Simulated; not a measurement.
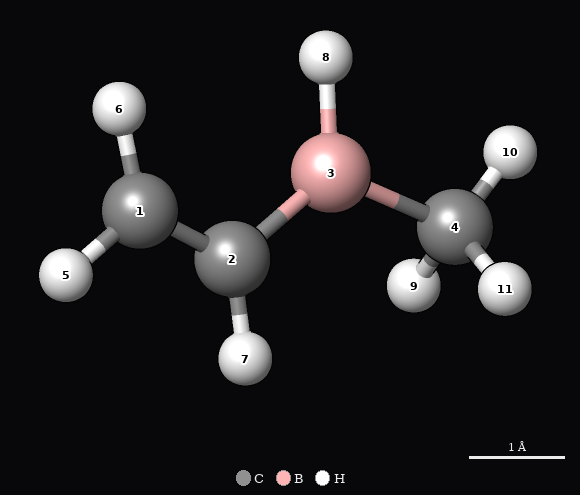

C₃H₇B (coarse preliminary run), before the relaxation. The picture is a ball-and-stick view, seen at a tilt.

The start comes from a force field.

Method: RKS PBE-D4/def2-SVP.

Input file:
```yaml
crystal:
  periodic: [false, false, false]
  atoms:
    - {symbol: C, position_ang: [-1.787700, 0.364500, 0.996100]}
    - {symbol: C, position_ang: [-0.974900, -0.119800, 0.114000]}
    - {symbol: B, position_ang: [0.521100, 0.247600, 0.142600]}
    - {symbol: C, position_ang: [1.630400, -0.387200, -0.896000]}
    - {symbol: H, position_ang: [-2.884200, 0.133200, 0.914700]}
    - {symbol: H, position_ang: [-1.513600, 1.123900, 1.750000]}
    - {symbol: H, position_ang: [-1.299600, -0.810000, -0.635500]}
    - {symbol: H, position_ang: [1.003400, 1.017900, 0.962000]}
    - {symbol: H, position_ang: [1.250400, -0.103700, -1.879000]}
    - {symbol: H, position_ang: [2.585700, -0.021300, -0.681500]}
    - {symbol: H, position_ang: [1.534400, -1.502100, -0.766900]}
basis:
  gaussian: {orbitals: def2-SVP}
hamiltonian: {xc: pbe, dispersion: d4}
relax: {f_tol: 0.03, max_steps: 200}
```

> Predict the outcome.

The largest move after the best rigid fit is that of H8, 0.11 Å. Largest moves by element: H 0.11 Å, C 0.06 Å, B 0.04 Å. Some distances before and after: B3–C4 1.647 → 1.570 Å, C1–C2 1.294 → 1.355 Å, C4–H10 1.045 → 1.106 Å, C2–H7 1.069 → 1.108 Å. Bond angles that change, for instance: C4–B3–H8 113.5° → 121.3°, C2–B3–H8 123.0° → 116.7°, B3–C4–H9 103.5° → 109.6°. After 6 geometry steps the energy has fallen by 0.424 eV. The largest force component goes from 3.7 to 0.01 eV/Å.

Step by step:

| step | E − E(0), eV | largest force component, eV/Å |
| --- | --- | --- |
| 0 | 0.0000 | 3.6530 |
| 1 | -0.2684 | 1.4890 |
| 2 | -0.3939 | 0.5968 |
| 3 | -0.4209 | 0.1837 |
| 4 | -0.4232 | 0.0949 |
| 5 | -0.4238 | 0.0312 |
| 6 | -0.4239 | 0.0101 |

The structure at the end:

```xyz
11

C    -1.8308    0.3968    0.9830
C    -0.9467   -0.1179    0.0937
B     0.5641    0.2471    0.1432
C     1.6025   -0.3723   -0.8576
H    -2.9072    0.1477    0.9785
H    -1.4952    1.1007    1.7652
H    -1.3401   -0.8195   -0.6682
H     0.9092    1.0435    1.0074
H     1.2891   -0.1545   -1.9046
H     2.6514   -0.0445   -0.7300
H     1.5689   -1.4842   -0.7902
```

The end point in the same view:

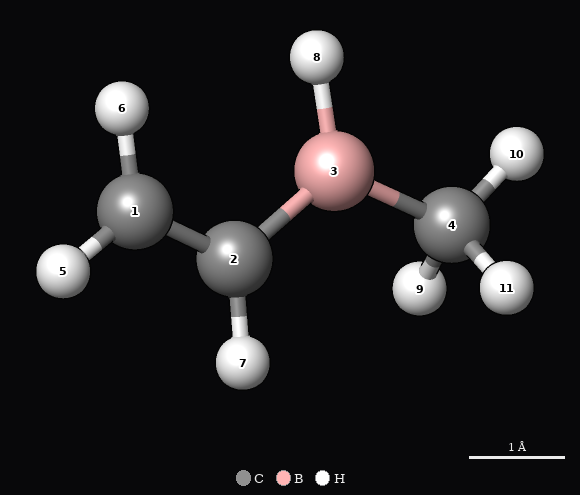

Cost: the run behind this (11 atoms in its input) took 8 s (wall time) on 2 threads (processor not recorded). The program was a development build.
